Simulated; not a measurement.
# Molecular dynamics, with input and output: Th$_{12}$H$_{2}$N (part 3 of 5)

Th$_{12}$H$_{2}$N (slab, 15 atoms in the cell); DFT PBEsol, scalar-relativistic, plane waves, PAW, no spin polarisation; cutoff 420 eV, 2×2×1 k-mesh, Fermi–Dirac smearing of 0.15 eV. The input holds or restrains some coordinates. It belongs to a series of runs on one base structure; here: dynamics from the start.

Geometry of the input (Å; fractional positions):
```
7.1842  0.0000  0.0000
3.5921  6.2217  0.0000
0.0000  0.0000  18.8659
Th 0.1667  0.1667  0.0530
Th 0.6667  0.1667  0.0530
Th 0.1667  0.6667  0.0530
Th 0.6667  0.6667  0.0530
Th -0.1667  0.3333  0.2085
Th 0.3333  0.3333  0.2085
Th -0.1667  0.8333  0.2085
Th 0.3333  0.8333  0.2085
Th 0.0000  0.0000  0.3639
Th 0.5000  0.0000  0.3639
Th -0.0000  0.5000  0.3639
Th 0.5000  0.5000  0.3639
N  0.8467  0.8275  0.5727
H  0.7393  0.8201  0.6045
H  0.9541  0.8350  0.6045
```

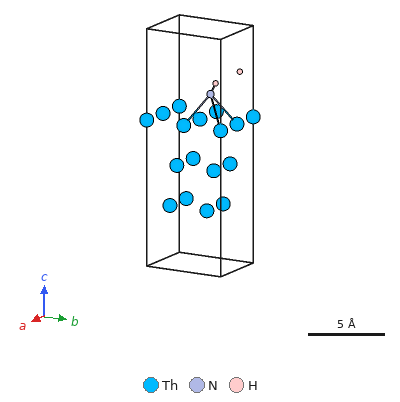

The geometry at step 83 of the log (ball-and-stick view of the cell of the calculation, with the vacuum cut short, seen slightly off an axis; bonded neighbours outside the cell are drawn too).

## Trajectory as extended XYZ, continued
```
15
Lattice="7.1842 0.0000 0.0000 3.5921 6.2217 0.0000 0.0000 0.0000 18.8659" Properties=species:S:1:pos:R:3:forces:R:3 step=23 time_fs=17.2 energy=-157073.30467 temperature=208.0
Th    1.7961    1.0370    1.0000    0.0003  -0.0022   0.5638
Th    5.3882    1.0370    1.0000    0.0006   0.0048   0.5532
Th    3.5921    4.1478    1.0000    0.0041  -0.0004   0.5512
Th    7.1842    4.1478    1.0000   -0.0048  -0.0005   0.5522
Th    0.0000    2.0739    3.9329   -0.0069   0.0036  -0.0223
Th    3.5921    2.0739    3.9329    0.0053   0.0060  -0.0039
Th    1.7961    5.1848    3.9330    0.0033  -0.0005   0.0051
Th    5.3881    5.1847    3.9329   -0.0038  -0.0052  -0.0209
Th   -0.0002   -0.0001    6.8641   -0.0422  -0.0248  -0.1947
Th    3.5922    0.0000    6.8637    0.0174   0.0025  -0.3249
Th    1.7961    3.1110    6.8642    0.0153   0.0307  -0.2100
Th    5.3882    3.1108    6.8621    0.0020  -0.0060  -0.6078
N     9.1777    5.1479   10.5926    0.0107  -0.0099  -0.4493
H     8.3595    5.1028   11.2276    0.1794   0.0126  -0.1970
H     9.9938    5.1967   11.2302   -0.1805  -0.0106  -0.1948
15
Lattice="7.1842 0.0000 0.0000 3.5921 6.2217 0.0000 0.0000 0.0000 18.8659" Properties=species:S:1:pos:R:3:forces:R:3 step=30 time_fs=22.5 energy=-157073.38701 temperature=265.9
Th    1.7961    1.0370    1.0000    0.0004  -0.0025   0.5640
Th    5.3882    1.0370    1.0000    0.0009   0.0058   0.5525
Th    3.5921    4.1478    1.0000    0.0048  -0.0004   0.5502
Th    7.1842    4.1478    1.0000   -0.0058  -0.0007   0.5514
Th   -0.0001    2.0739    3.9328   -0.0061   0.0030  -0.0314
Th    3.5922    2.0740    3.9329    0.0038   0.0059  -0.0067
Th    1.7961    5.1848    3.9330    0.0041  -0.0006   0.0006
Th    5.3881    5.1847    3.9328   -0.0051  -0.0038  -0.0279
Th   -0.0003   -0.0002    6.8630   -0.0549  -0.0337  -0.1265
Th    3.5923    0.0000    6.8623    0.0201   0.0045  -0.3044
Th    1.7961    3.1111    6.8631    0.0215   0.0386  -0.1605
Th    5.3882    3.1108    6.8595    0.0031  -0.0068  -0.6097
N     9.2153    5.1473   10.5044    0.0128  -0.0135  -0.8930
H     8.3835    5.1039   11.1142    0.2099   0.0159  -0.0311
H    10.0429    5.1976   11.1192   -0.2096  -0.0117  -0.0274
15
Lattice="7.1842 0.0000 0.0000 3.5921 6.2217 0.0000 0.0000 0.0000 18.8659" Properties=species:S:1:pos:R:3:forces:R:3 step=38 time_fs=28.5 energy=-157073.50594 temperature=350.0
Th    1.7961    1.0370    1.0000    0.0006  -0.0032   0.5642
Th    5.3882    1.0370    1.0000    0.0014   0.0072   0.5517
Th    3.5921    4.1478    1.0000    0.0057  -0.0005   0.5489
Th    7.1842    4.1478    1.0000   -0.0073  -0.0008   0.5504
Th   -0.0001    2.0740    3.9327   -0.0043   0.0023  -0.0440
Th    3.5922    2.0740    3.9329    0.0014   0.0056  -0.0106
Th    1.7961    5.1847    3.9331    0.0049  -0.0009  -0.0054
Th    5.3881    5.1846    3.9327   -0.0068  -0.0014  -0.0372
Th   -0.0006   -0.0003    6.8616   -0.0739  -0.0472  -0.0290
Th    3.5924    0.0000    6.8602    0.0236   0.0077  -0.2779
Th    1.7962    3.1113    6.8617    0.0305   0.0497  -0.0955
Th    5.3882    3.1108    6.8556    0.0051  -0.0080  -0.6123
N     9.2585    5.1462   10.3811    0.0281  -0.0254  -1.8789
H     8.4503    5.1085   10.9857   -0.6482  -0.0244   0.3832
H    10.0597    5.1964   10.9943    0.6392   0.0396   0.3924
15
Lattice="7.1842 0.0000 0.0000 3.5921 6.2217 0.0000 0.0000 0.0000 18.8659" Properties=species:S:1:pos:R:3:forces:R:3 step=45 time_fs=33.8 energy=-157073.64805 temperature=450.4
Th    1.7961    1.0370    1.0000    0.0009  -0.0040   0.5653
Th    5.3882    1.0370    1.0000    0.0018   0.0089   0.5512
Th    3.5921    4.1478    1.0000    0.0068  -0.0006   0.5479
Th    7.1842    4.1478    1.0000   -0.0090  -0.0008   0.5496
Th   -0.0002    2.0740    3.9325   -0.0016   0.0015  -0.0566
Th    3.5922    2.0740    3.9329   -0.0016   0.0046  -0.0139
Th    1.7961    5.1847    3.9331    0.0053  -0.0014  -0.0112
Th    5.3881    5.1846    3.9325   -0.0084   0.0018  -0.0467
Th   -0.0008   -0.0005    6.8603   -0.0953  -0.0623   0.0732
Th    3.5925    0.0000    6.8580    0.0262   0.0127  -0.2560
Th    1.7963    3.1115    6.8603    0.0405   0.0603  -0.0332
Th    5.3882    3.1107    6.8515    0.0077  -0.0097  -0.6152
N     9.2968    5.1449   10.2476    0.0147  -0.0011   0.1533
H     8.4635    5.1126   10.8955    0.7037   0.0354  -0.7010
H    10.1183    5.1983   10.9091   -0.6915  -0.0454  -0.7067
15
Lattice="7.1842 0.0000 0.0000 3.5921 6.2217 0.0000 0.0000 0.0000 18.8659" Properties=species:S:1:pos:R:3:forces:R:3 step=53 time_fs=39.8 energy=-157073.88291 temperature=616.2
Th    1.7961    1.0370    1.0000    0.0014  -0.0053   0.5655
Th    5.3882    1.0370    1.0000    0.0029   0.0118   0.5501
Th    3.5921    4.1478    1.0000    0.0083  -0.0007   0.5464
Th    7.1842    4.1478    1.0000   -0.0117  -0.0012   0.5483
Th   -0.0002    2.0740    3.9323    0.0017   0.0005  -0.0783
Th    3.5923    2.0741    3.9328   -0.0062   0.0025  -0.0186
Th    1.7961    5.1847    3.9331    0.0051  -0.0011  -0.0225
Th    5.3880    5.1846    3.9323   -0.0102   0.0062  -0.0611
Th   -0.0013   -0.0008    6.8589   -0.1420  -0.0938   0.2505
Th    3.5927    0.0001    6.8551    0.0386   0.0173  -0.2144
Th    1.7965    3.1118    6.8586    0.0608   0.0906   0.0846
Th    5.3882    3.1107    6.8459    0.0129  -0.0111  -0.6260
N     9.3411    5.1431   10.0816    0.0524  -0.0606  -2.6588
H     8.5413    5.1218   10.6794   -1.1319  -0.0216   0.5496
H    10.1244    5.1958   10.6991    1.1180   0.0666   0.5847
15
Lattice="7.1842 0.0000 0.0000 3.5921 6.2217 0.0000 0.0000 0.0000 18.8659" Properties=species:S:1:pos:R:3:forces:R:3 step=60 time_fs=45.0 energy=-157074.18056 temperature=825.4
Th    1.7961    1.0370    1.0000    0.0025  -0.0067   0.5680
Th    5.3882    1.0370    1.0000    0.0040   0.0153   0.5497
Th    3.5921    4.1478    1.0000    0.0098  -0.0008   0.5459
Th    7.1842    4.1478    1.0000   -0.0150  -0.0014   0.5476
Th   -0.0003    2.0740    3.9319    0.0059  -0.0009  -0.0990
Th    3.5923    2.0741    3.9327   -0.0119  -0.0019  -0.0206
Th    1.7962    5.1847    3.9331    0.0032  -0.0008  -0.0334
Th    5.3880    5.1846    3.9320   -0.0109   0.0120  -0.0746
Th   -0.0019   -0.0011    6.8581   -0.1987  -0.1309   0.4288
Th    3.5929    0.0001    6.8523    0.0508   0.0263  -0.1903
Th    1.7967    3.1122    6.8573    0.0862   0.1247   0.1944
Th    5.3883    3.1106    6.8403    0.0212  -0.0123  -0.6430
N     9.3806    5.1408    9.9032    0.0301   0.0035  -0.5715
H     8.5129    5.1305   10.5055    1.0466   0.0414  -0.5853
H    10.2259    5.1987   10.5347   -1.0238  -0.0678  -0.6165
15
Lattice="7.1842 0.0000 0.0000 3.5921 6.2217 0.0000 0.0000 0.0000 18.8659" Properties=species:S:1:pos:R:3:forces:R:3 step=68 time_fs=51.0 energy=-157074.67629 temperature=1173.0
Th    1.7961    1.0370    1.0000    0.0047  -0.0084   0.5707
Th    5.3882    1.0370    1.0000    0.0059   0.0200   0.5492
Th    3.5921    4.1478    1.0000    0.0106  -0.0009   0.5456
Th    7.1842    4.1478    1.0000   -0.0187  -0.0024   0.5468
Th   -0.0003    2.0741    3.9314    0.0111  -0.0024  -0.1273
Th    3.5923    2.0742    3.9326   -0.0200  -0.0096  -0.0221
Th    1.7962    5.1847    3.9331   -0.0012   0.0004  -0.0474
Th    5.3879    5.1845    3.9316   -0.0090   0.0188  -0.0888
Th   -0.0029   -0.0018    6.8577   -0.2940  -0.1930   0.6636
Th    3.5932    0.0002    6.8489    0.0684   0.0384  -0.1775
Th    1.7971    3.1129    6.8560    0.1293   0.1861   0.3331
Th    5.3883    3.1105    6.8329    0.0370  -0.0112  -0.6818
N     9.4269    5.1375    9.6672    0.0766  -0.0841  -2.7225
H     8.5980    5.1508   10.2419   -0.5573   0.0383   0.3100
H    10.2268    5.1929   10.2796    0.5567   0.0099   0.3481
15
Lattice="7.1842 0.0000 0.0000 3.5921 6.2217 0.0000 0.0000 0.0000 18.8659" Properties=species:S:1:pos:R:3:forces:R:3 step=76 time_fs=57.0 energy=-157075.31558 temperature=1622.2
Th    1.7961    1.0370    1.0000    0.0088  -0.0094   0.5776
Th    5.3882    1.0370    1.0000    0.0081   0.0257   0.5488
Th    3.5921    4.1478    1.0000    0.0106  -0.0016   0.5465
Th    7.1842    4.1478    1.0000   -0.0230  -0.0043   0.5458
Th   -0.0003    2.0741    3.9307    0.0179  -0.0032  -0.1569
Th    3.5923    2.0742    3.9325   -0.0300  -0.0222  -0.0212
Th    1.7963    5.1847    3.9329   -0.0100  -0.0010  -0.0579
Th    5.3878    5.1846    3.9310   -0.0025   0.0282  -0.0998
Th   -0.0043   -0.0027    6.8583   -0.4004  -0.2687   0.8622
Th    3.5936    0.0004    6.8452    0.0716   0.0625  -0.2104
Th    1.7977    3.1138    6.8553    0.1839   0.2526   0.4317
Th    5.3885    3.1104    6.8245    0.0641  -0.0090  -0.7393
N     9.4749    5.1331    9.3789    0.0981   0.0016  -1.7352
H     8.6459    5.1803    9.9862   -0.0249   0.0256  -0.2416
H    10.2673    5.1808   10.0355    0.0277  -0.0768  -0.2502
15
Lattice="7.1842 0.0000 0.0000 3.5921 6.2217 0.0000 0.0000 0.0000 18.8659" Properties=species:S:1:pos:R:3:forces:R:3 step=83 time_fs=62.2 energy=-157075.95463 temperature=2071.7
Th    1.7961    1.0370    1.0000    0.0144  -0.0094   0.5875
Th    5.3882    1.0370    1.0000    0.0110   0.0323   0.5469
Th    3.5921    4.1478    1.0000    0.0101  -0.0025   0.5476
Th    7.1842    4.1478    1.0000   -0.0282  -0.0087   0.5436
Th   -0.0003    2.0741    3.9299    0.0263  -0.0032  -0.1863
Th    3.5922    2.0742    3.9323   -0.0396  -0.0399  -0.0194
Th    1.7963    5.1847    3.9327   -0.0215  -0.0064  -0.0611
Th    5.3878    5.1846    3.9304    0.0098   0.0412  -0.1082
Th   -0.0060   -0.0038    6.8598   -0.4494  -0.3117   0.8575
Th    3.5940    0.0006    6.8417    0.0528   0.0959  -0.2948
Th    1.7985    3.1149    6.8552    0.2356   0.3013   0.4312
Th    5.3887    3.1103    6.8163    0.1019  -0.0084  -0.7926
N     9.5186    5.1292    9.0905    0.0173   0.0570  -1.2658
H     8.6839    5.2165    9.7021    0.2555  -0.0065  -0.3946
H    10.3104    5.1475    9.7630   -0.1959  -0.1310  -0.3915
15
Lattice="7.1842 0.0000 0.0000 3.5921 6.2217 0.0000 0.0000 0.0000 18.8659" Properties=species:S:1:pos:R:3:forces:R:3 step=91 time_fs=68.2 energy=-157076.53929 temperature=2482.8
Th    1.7961    1.0370    1.0000    0.0223  -0.0074   0.6024
Th    5.3882    1.0370    1.0000    0.0152   0.0416   0.5382
Th    3.5921    4.1478    1.0000    0.0098  -0.0031   0.5470
Th    7.1842    4.1478    1.0000   -0.0370  -0.0189   0.5357
Th   -0.0003    2.0741    3.9287    0.0405  -0.0043  -0.2227
Th    3.5921    2.0742    3.9321   -0.0483  -0.0686  -0.0185
Th    1.7963    5.1847    3.9324   -0.0332  -0.0196  -0.0453
Th    5.3877    5.1847    3.9296    0.0334   0.0627  -0.1215
Th   -0.0086   -0.0055    6.8627   -0.1577  -0.0704   0.1388
Th    3.5946    0.0010    6.8373   -0.0266   0.1575  -0.4794
Th    1.7996    3.1166    6.8556    0.2507   0.2379   0.1759
Th    5.3890    3.1102    6.8057    0.1644  -0.0154  -0.8310
N     9.5691    5.1252    8.7268   -0.1243  -0.1665  -1.9091
H     8.7500    5.2572    9.2998   -0.7165   0.1060   0.5459
H    10.3465    5.0717    9.3725    0.6073  -0.2316   0.5437
15
Lattice="7.1842 0.0000 0.0000 3.5921 6.2217 0.0000 0.0000 0.0000 18.8659" Properties=species:S:1:pos:R:3:forces:R:3 step=98 time_fs=73.5 energy=-157076.43158 temperature=2406.8
Th    1.7961    1.0370    1.0000    0.0258   0.0010   0.6161
Th    5.3882    1.0370    1.0000    0.0172   0.0500   0.5179
Th    3.5921    4.1478    1.0000    0.0131  -0.0031   0.5421
Th    7.1842    4.1478    1.0000   -0.0491  -0.0351   0.5169
Th   -0.0002    2.0741    3.9274    0.0621  -0.0178  -0.2514
Th    3.5920    2.0740    3.9319   -0.0496  -0.0892  -0.0308
Th    1.7962    5.1846    3.9321   -0.0356  -0.0381  -0.0201
Th    5.3877    5.1849    3.9287    0.0546   0.0839  -0.1487
Th   -0.0109   -0.0070    6.8654    1.0610   1.0339  -1.6507
Th    3.5951    0.0015    6.8328   -0.1586   0.2243  -0.6644
Th    1.8010    3.1184    6.8562    0.1084  -0.1038  -0.3253
Th    5.3896    3.1100    6.7955    0.2168  -0.0198  -0.8108
N     9.6090    5.1187    8.3862   -1.1906  -0.8291   2.4272
H     8.7565    5.3007    8.9970    0.6696  -0.2361  -0.2918
H    10.4125    4.9481    9.0723   -0.7452  -0.0208  -0.4260
15
Lattice="7.1842 0.0000 0.0000 3.5921 6.2217 0.0000 0.0000 0.0000 18.8659" Properties=species:S:1:pos:R:3:forces:R:3 step=106 time_fs=79.5 energy=-157075.24745 temperature=1575.4
Th    1.7961    1.0370    1.0000    0.0212   0.0092   0.6162
Th    5.3882    1.0370    1.0000    0.0168   0.0557   0.4957
Th    3.5921    4.1478    1.0000    0.0130   0.0000   0.5345
Th    7.1842    4.1478    1.0000   -0.0543  -0.0546   0.4818
Th    0.0000    2.0741    3.9256    0.0914  -0.0431  -0.2830
Th    3.5917    2.0738    3.9317   -0.0643  -0.0945  -0.0625
Th    1.7961    5.1846    3.9317   -0.0286  -0.0390  -0.0402
Th    5.3877    5.1852    3.9275    0.0662   0.1076  -0.1743
Th   -0.0118   -0.0069    6.8658    3.9012   3.8790  -4.4862
Th    3.5954    0.0024    6.8268   -0.3534   0.2745  -0.8714
Th    1.8026    3.1201    6.8563   -0.2891  -1.0826  -1.1122
Th    5.3905    3.1098    6.7826    0.2498  -0.0172  -0.7424
N     9.6240    5.0877    8.0453   -3.1100  -2.6811   4.0495
H     8.8306    5.3037    8.6532   -1.0359   0.1157   0.9057
H    10.3773    4.7778    8.6924    0.5759  -0.4296   0.6888
15
Lattice="7.1842 0.0000 0.0000 3.5921 6.2217 0.0000 0.0000 0.0000 18.8659" Properties=species:S:1:pos:R:3:forces:R:3 step=113 time_fs=84.8 energy=-157074.55156 temperature=1086.1
Th    1.7961    1.0370    1.0000    0.0005   0.0177   0.6054
Th    5.3882    1.0370    1.0000    0.0249   0.0613   0.4832
Th    3.5921    4.1478    1.0000    0.0096   0.0005   0.5241
Th    7.1842    4.1478    1.0000   -0.0428  -0.0711   0.4654
Th    0.0002    2.0741    3.9236    0.1328  -0.0766  -0.3557
Th    3.5914    2.0734    3.9314   -0.0885  -0.0911  -0.1312
Th    1.7960    5.1844    3.9313   -0.0398  -0.0099  -0.1759
Th    5.3878    5.1857    3.9262    0.0470   0.1256  -0.1864
Th   -0.0081   -0.0024    6.8611    4.6565   4.7051  -4.0060
Th    3.5952    0.0035    6.8205   -0.4227   0.2734  -0.9322
Th    1.8036    3.1203    6.8551   -0.7189  -2.2878  -1.4856
Th    5.3915    3.1097    6.7705    0.1500   0.0293  -0.6090
N     9.5762    5.0106    7.8344   -3.8246  -2.3687   5.7451
H     8.7498    5.3021    8.5032    0.2131  -0.2501   0.0516
H    10.4013    4.5488    8.4600   -0.0969  -0.0574   0.0073
15
Lattice="7.1842 0.0000 0.0000 3.5921 6.2217 0.0000 0.0000 0.0000 18.8659" Properties=species:S:1:pos:R:3:forces:R:3 step=121 time_fs=90.8 energy=-157074.57750 temperature=1104.3
Th    1.7961    1.0370    1.0000   -0.0332   0.0277   0.5973
Th    5.3882    1.0370    1.0000    0.0466   0.0632   0.4916
Th    3.5921    4.1478    1.0000   -0.0009  -0.0041   0.5164
Th    7.1842    4.1478    1.0000   -0.0232  -0.0734   0.4966
Th    0.0007    2.0739    3.9209    0.1780  -0.0914  -0.4600
Th    3.5909    2.0729    3.9308   -0.1057  -0.1101  -0.2348
Th    1.7958    5.1843    3.9306   -0.0505   0.0521  -0.3653
Th    5.3880    5.1863    3.9244    0.0174   0.1332  -0.1670
Th    0.0022    0.0089    6.8505    2.5375   2.3128  -1.5087
Th    3.5944    0.0052    6.8119   -0.4741   0.3112  -1.0743
Th    1.8038    3.1172    6.8516   -1.1542  -4.7054  -2.2040
Th    5.3930    3.1095    6.7558   -0.1268   0.0517  -0.3908
N     9.4391    4.8800    7.7174   -2.0190   2.6721   3.8533
H     8.6787    5.2333    8.3945    0.1324  -0.1971   0.5093
H    10.4656    4.2387    8.2279    1.0756  -0.4426  -0.0596
15
Lattice="7.1842 0.0000 0.0000 3.5921 6.2217 0.0000 0.0000 0.0000 18.8659" Properties=species:S:1:pos:R:3:forces:R:3 step=128 time_fs=96.0 energy=-157075.67816 temperature=1874.3
Th    1.7961    1.0370    1.0000   -0.0530   0.0385   0.6067
Th    5.3882    1.0370    1.0000    0.0620   0.0580   0.5038
Th    3.5921    4.1478    1.0000   -0.0040  -0.0088   0.5189
Th    7.1842    4.1478    1.0000   -0.0181  -0.0735   0.5263
Th    0.0014    2.0736    3.9179    0.1876  -0.0967  -0.4740
Th    3.5904    2.0723    3.9300   -0.1283  -0.1171  -0.3106
Th    1.7956    5.1842    3.9295   -0.0170   0.0916  -0.4789
Th    5.3883    5.1870    3.9227   -0.0004   0.1435  -0.1853
Th    0.0145    0.0217    6.8391    0.8688   0.3085  -0.2721
Th    3.5932    0.0071    6.8031   -0.0575   0.0278  -0.9229
Th    1.8027    3.1089    6.8460   -0.7061  -5.7417  -2.4463
Th    5.3941    3.1094    6.7424    0.0149  -0.1156  -0.5049
N     9.2743    4.8131    7.6949   -1.5030   6.0892   2.7783
H     8.6414    5.1271    8.4516    0.0003  -0.0504   0.9719
H    10.8136    3.8433    7.9932    1.3537  -0.5534  -0.3110
15
Lattice="7.1842 0.0000 0.0000 3.5921 6.2217 0.0000 0.0000 0.0000 18.8659" Properties=species:S:1:pos:R:3:forces:R:3 step=136 time_fs=102.0 energy=-157075.68578 temperature=1888.3
Th    1.7961    1.0370    1.0000   -0.0350   0.0197   0.5886
Th    5.3882    1.0370    1.0000    0.0692   0.0595   0.4981
Th    3.5921    4.1478    1.0000    0.0054  -0.0328   0.5064
Th    7.1842    4.1478    1.0000   -0.0023  -0.0561   0.5108
Th    0.0024    2.0732    3.9139    0.0905  -0.0417  -0.3807
Th    3.5896    2.0714    3.9287   -0.2063  -0.0953  -0.3883
Th    1.7953    5.1842    3.9277    0.0278   0.0642  -0.2969
Th    5.3885    5.1881    3.9205    0.0068   0.1862  -0.3017
Th    0.0298    0.0370    6.8256    0.0131  -0.1125  -0.1554
Th    3.5917    0.0092    6.7919    0.1069  -0.0465  -0.5391
Th    1.8005    3.0916    6.8361    0.2622  -3.8625  -1.8012
Th    5.3964    3.1089    6.7256    4.6372  -0.9354  -4.4688
N     9.0523    4.8685    7.7402   -0.7195   4.2866   3.1089
H     8.6470    4.9698    8.7245    0.6287  -0.1571  -0.5058
H    11.3092    3.3168    7.8332   -4.8847   0.7239   3.6250
15
Lattice="7.1842 0.0000 0.0000 3.5921 6.2217 0.0000 0.0000 0.0000 18.8659" Properties=species:S:1:pos:R:3:forces:R:3 step=143 time_fs=107.2 energy=-157077.54903 temperature=3190.7
Th    1.7961    1.0370    1.0000   -0.0406   0.0192   0.6013
Th    5.3882    1.0370    1.0000    0.0227   0.0580   0.4626
Th    3.5921    4.1478    1.0000    0.0225  -0.0424   0.4936
Th    7.1842    4.1478    1.0000   -0.0181  -0.0152   0.4905
Th    0.0034    2.0727    3.9098    0.1241  -0.0824  -0.4268
Th    3.5886    2.0706    3.9271   -0.1413  -0.0768  -0.4651
Th    1.7951    5.1843    3.9257    0.0268   0.0310  -0.1649
Th    5.3887    5.1892    3.9182    0.0110   0.1388  -0.2955
Th    0.0433    0.0503    6.8136   -0.5253  -0.4370  -0.0749
Th    3.5906    0.0110    6.7813    0.0452   0.1204  -0.0399
Th    1.7988    3.0718    6.8254    0.4044  -0.7593  -0.4732
Th    5.4024    3.1075    6.7070   -0.3971  -0.0050  -0.3157
N     8.8432    5.0047    7.8389    0.2051   0.9956   1.3745
H     8.8118    4.7897    8.8783    0.0950   0.3476  -0.6100
H    10.8182    2.9994    8.3408    0.1655  -0.2925  -0.5567
```

The PBEsol dynamics run behind this (15 atoms in its input) took 45 min (wall time) on 2 threads of Intel Xeon Platinum 8488C (Sapphire Rapids), with a peak memory of 1.8 GiB. The command was `dft run input.yaml --threads 2 --pin off --max-ram 5120MiB --backend cpu --events-out ev --progress --plain --runs-dir out`. The host was shared with other jobs. The program was a development build.
